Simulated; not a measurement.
**C$_{2}$H$_{7}$AlO$_{2}$: density, localisation and related maps**

The calculation's input:

```
crystal:
  periodic: [false, false, false]
  atoms:
    - { symbol: Al, position_ang: [-0.225071, 1.259394, 0.480855] }
    - { symbol: C, position_ang: [0.769714, -0.271204, -0.250332] }
    - { symbol: C, position_ang: [-0.095465, -1.541472, -0.405883] }
    - { symbol: O, position_ang: [-1.293145, 1.601115, -0.822003] }
    - { symbol: H, position_ang: [-0.945803, 0.9222, -1.424345] }
    - { symbol: O, position_ang: [-0.275516, 2.103454, 1.946525] }
    - { symbol: H, position_ang: [1.11203, 0.066371, -1.247824] }
    - { symbol: H, position_ang: [1.696728, -0.524629, 0.294122] }
    - { symbol: H, position_ang: [0.42533, -2.339795, -0.961641] }
    - { symbol: H, position_ang: [-0.369689, -1.959932, 0.577125] }
    - { symbol: H, position_ang: [-1.042059, -1.339425, -0.936246] }
    - { symbol: H, position_ang: [0.242845, 2.023723, 2.749849] }
basis:
  gaussian: { orbitals: def2-SVP }
hamiltonian:
  xc: b3lyp
relax:
  f_tol: 0.03
  max_steps: 50
output:
  orbitals: {}
```

Launched as:

```sh
dft run input.yaml --threads 2 --pin off --max-ram 3072MiB --backend cpu --events-out ev --progress --plain --runs-dir out
```

The fields are those of the relaxed geometry.

The calculation used RKS B3LYP/def2-SVP.

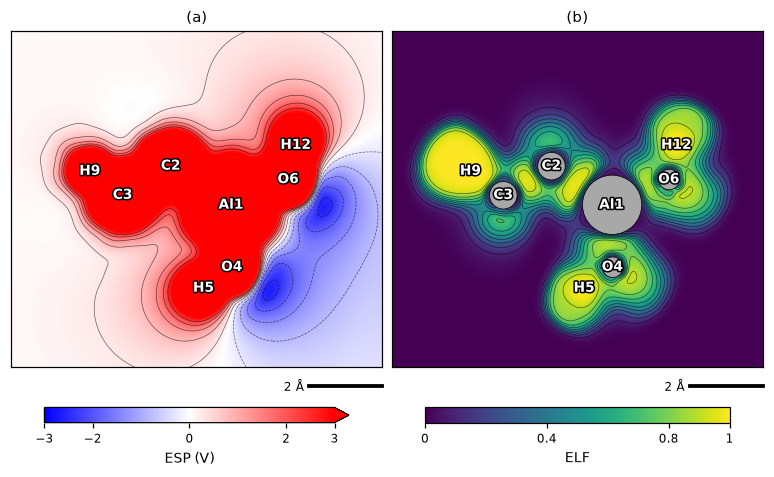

Figure 1. (a) electrostatic potential; (b) ELF on the plane of atoms Al1, O4 and H5. Grey discs cover the atomic cores in the ELF map.

**Describe what can be read from this map.**

- The section cuts through Al, C, O and H sites.
- C–C (1.54 Å): the ELF peaks at about 0.95 between the atoms (a covalent bond).
- Al–O (1.70 Å): the ELF peaks at about 0.85 in the valence shell of O, 0.6 Å from its nucleus, and is about 0.35 at the midpoint.
- C–Al (1.97 Å): the ELF peaks at about 0.95 between the atoms, as expected for a shared but strongly polarised pair.
- O–H (0.96 Å): the ELF climbs to about 1 towards the hydrogen, as it does in any bond to H (a covalent bond by its length).
- C–H (1.10 Å): the ELF climbs to about 1 towards the hydrogen; a covalent bond by its length.
- The ELF also peaks beside O4 and O6, away from the bonds: lone-pair regions.
- In this plane, outside the dense part of the molecule, the potential is most negative (−2.6 V) near O4.

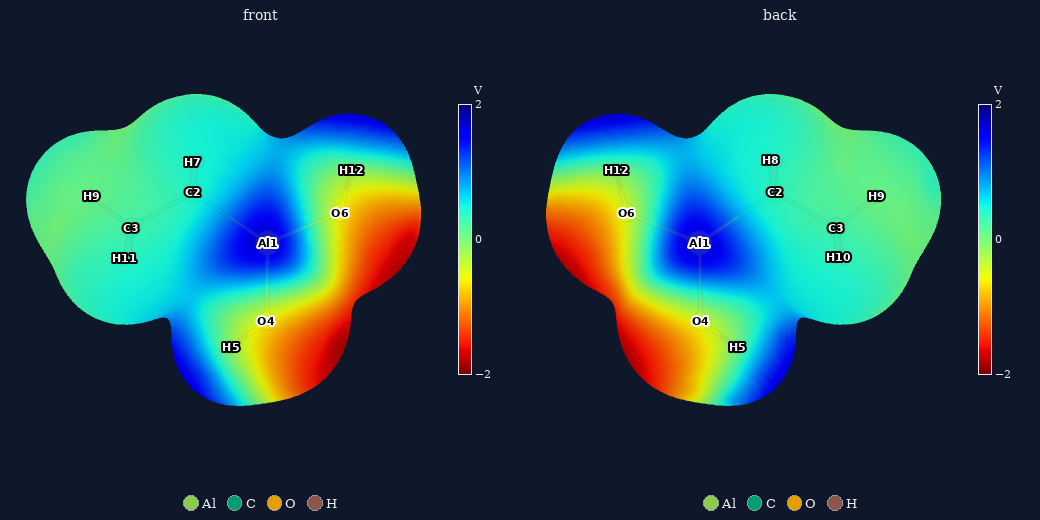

Figure 2. The molecular electrostatic potential painted on the density surface at 0.001 e/bohr³, seen from the front and from behind; red is negative and blue positive.

**Describe the electrostatic potential map.**

The most negative region (about −1.8 V, or −42 kcal/mol for a unit charge) lies over O4 and O6, the most positive (about +1.7 V, or +39 kcal/mol for a unit charge) over Al1, H5 and H12.

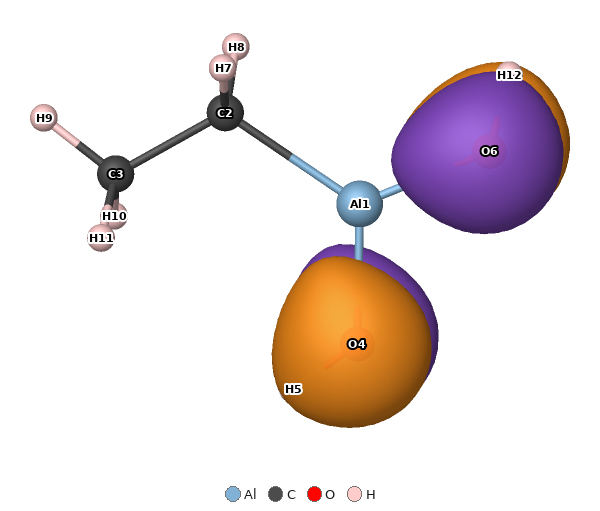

Figure 3. The HOMO−1 at ±0.1 Å⁻³ᐟ² (orange and purple are the two phases), seen across its widest extent.

**What is the character of this orbital?**

By Hirshfeld shares it lies mainly on O4 (about 45 %) and O6 (about 45 %); largely a combination of lone pairs on O4 and O6. Its energy is −8.03 eV.

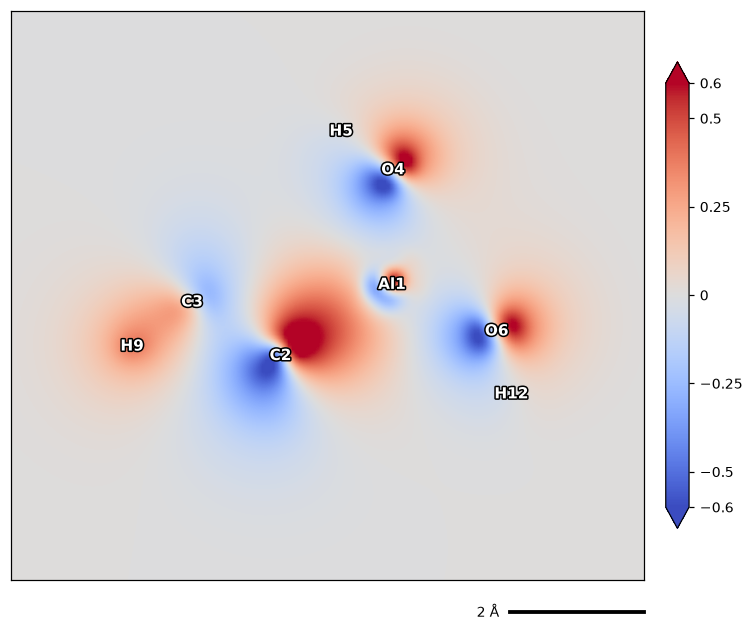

Figure 4. The HOMO on the plane of atoms Al1, O6 and H12 (values in Å⁻³ᐟ²; the overall sign is arbitrary).

**Describe this orbital and give its energy.**

It lies mainly on C2 (about 35 %), Al1 (about 15 %), O4 (about 10 %), O6 (about 10 %) and C3 (about 10 %). Its energy is −7.37 eV.

The B3LYP/def2-SVP relaxation behind this (12 atoms in its input) took 45 s on 2 threads of Intel Xeon 6975P-C (Granite Rapids), with a peak memory of 0.25 GiB. The host was shared with other jobs. The program was a development build.
